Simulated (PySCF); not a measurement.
**One shape, several levels: CH2N (SMILES C=[N])**

We compute a comparison of 6 runs (UHF/STO-3G, UB3LYP/6-31G*, U-revPBE/def2-TZVPP, UCAM-B3LYP/def2-TZVPP, UPBE0/def2-TZVPP, UTPSS/def2-TZVPP) of CH2N. The job is set up through a Python script.

Program for the calculation: PySCF 2.14.0.

3 further runs of the same task are left out: 1 that didn't finish, 2 set aside as unsound or not needed.

## (1) The system as given

The species is CH2N (4 atoms), meant as a doublet with charge 0. As SMILES, `C=[N]`. The coordinates come from a PBE0-D4/def2-TZVP relaxation.

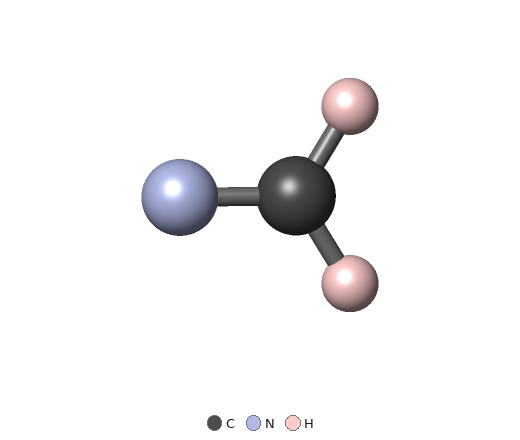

The structure, seen from a chosen angle (carbon dark grey, nitrogen light blue, hydrogen pink).

## (2) The energy at UHF/STO-3G (run 1)

Contents of calc.py:

```python
from pyscf import gto, scf

mol = gto.M(
    atom='''
C       -0.013600      -0.011010      -0.014470
N        0.727340       0.588370       0.773760
H       -0.870960       0.487800      -0.486820
H        0.157230      -1.065160      -0.272460
''',
    max_memory=1860,
    basis='sto-3g',
    verbose=4,
    spin=1,
)

mf = scf.UHF(mol)
mf.conv_tol = 1e-10
mf.kernel()
if not mf.converged:
    mf = mf.newton().run(mf.mo_coeff, mf.mo_occ)

etot = mf.e_tot
print('E = %.10f Eh' % etot)
```

Launch:

```bash
OMP_NUM_THREADS=1 python calc.py
```

Log:

```text
PySCF version 2.14.0

[... 120 lines left out ...]
converged SCF energy = -92.2447243264397  <S^2> = 1.0597516  2S+1 = 2.2888876
E = -92.2447243264 Eh
```

It took 0.48 s on 1 thread of Arm Neoverse V2, shared host; peak memory 0.1 GiB.

## (3) The energy at UB3LYP/6-31G(d) (spherical functions) (run 2)

Contents of geometry.xyz:

```xyz
4

C     -0.013600    -0.011010    -0.014470
N      0.727340     0.588370     0.773760
H     -0.870960     0.487800    -0.486820
H      0.157230    -1.065160    -0.272460
```

Contents of job.py:

```python
from pyscf import gto, dft

mol = gto.M(
    atom='geometry.xyz',
    max_memory=1860,
    basis='6-31g*',
    charge=0,
    verbose=4,
    spin=1,
)

myscf = dft.UKS(mol)
myscf.xc = 'b3lyp'
myscf.conv_tol = 1e-10
myscf.grids.level = 5
myscf.kernel()
if not myscf.converged:
    myscf = myscf.newton().run(myscf.mo_coeff, myscf.mo_occ)

e_final = myscf.e_tot
print('Final energy', e_final)
```

Launch:

```bash
OMP_NUM_THREADS=1 python job.py
```

Log:

```text
PySCF version 2.14.0

[... 53 lines left out ...]
WARN: HOMO -0.219038164946922 >= LUMO -0.219038164946924
[... 46 lines left out ...]
converged SCF energy = -93.9795000678328  <S^2> = 0.75984475  2S+1 = 2.0098206
Final energy -93.97950006783279
```

Wall time 4.2 s (1 thread of Arm Neoverse V2, shared host); peak memory 0.23 GiB.

Runs 3 to 5 aren't shown in full; the table further down has their settings and results.

## (4) The energy at UTPSS/def2-TZVPP (run 6)

Contents of input.xyz:

```xyz
4
CH2N
C     -0.013600    -0.011010    -0.014470
N      0.727340     0.588370     0.773760
H     -0.870960     0.487800    -0.486820
H      0.157230    -1.065160    -0.272460
```

Contents of run.py:

```python
# C=[N]
from pyscf import gto, dft

mol = gto.M(
    atom='input.xyz',
    max_memory=1860,
    verbose=3,
    basis='def2-tzvpp',
    charge=0,
    spin=1,
)

mf = dft.UKS(mol, xc='tpss')
mf.grids.level = 5
mf.conv_tol = 1e-10
mf.kernel()
if not mf.converged:
    mf = mf.newton().run(mf.mo_coeff, mf.mo_occ)

etot = mf.e_tot
print('Final energy', etot)
```

Launch:

```bash
OMP_NUM_THREADS=1 python run.py
```

Log:

```text
WARN: HOMO -0.223458148039573 >= LUMO -0.22345814803959

converged SCF energy = -94.0365888021983  <S^2> = 0.7593187  2S+1 = 2.0092971
Final energy -94.03658880219834
```

It took 29 s on 1 thread of Arm Neoverse V2, shared host; peak memory 0.49 GiB.

## (5) All runs side by side

| run | level | integration grid | energy (Eh) | dipole moment (D) | HOMO energy (eV) | LUMO energy (eV) | wall time |
| --- | --- | --- | --- | --- | --- | --- | --- |
| 1 | UHF/STO-3G | – | -92.244724 | 1.79 | -10.61 | 7.77 | 0.48 s |
| 2 | UB3LYP/6-31G* (spherical functions) | 5 | -93.979500 | 2.34 | -7.18 | -2.44 | 4.2 s |
| 3 | U-revPBE/def2-TZVPP | 5 | -93.995587 | 2.40 | -6.07 | -3.71 | 11 s |
| 4 | UCAM-B3LYP/def2-TZVPP | 5 | -93.972434 | 2.53 | -9.20 | -1.19 | 18 s |
| 5 | UPBE0/def2-TZVPP | 5 | -93.904011 | 2.47 | -7.78 | -2.31 | 14 s |
| 6 | UTPSS/def2-TZVPP | 5 | -94.036589 | 2.42 | -6.33 | -3.50 | 29 s |

## (6) Summary of results

```
                                 quantity         value
                      run 6: total energy  -94.03659 Eh
                     run 6: dipole moment        2.42 D
run 6: HOMO energy (highest over α and β)      -6.33 eV
 run 6: LUMO energy (lowest over α and β)      -3.50 eV
                              run 6: ⟨S²⟩         0.759
```

In words: The dipole moment (its size) runs from 1.79 D (UHF/STO-3G) to 2.53 D (UCAM-B3LYP/def2-TZVPP). The two ends differ in method and basis. Totals of different functionals can't be ranked against each other. In run 1 the basis is minimal, so the values are rough. Spin contamination of the reference: run 1 ⟨S²⟩ = 1.06. All runs together took 77 s, the longest 29 s.
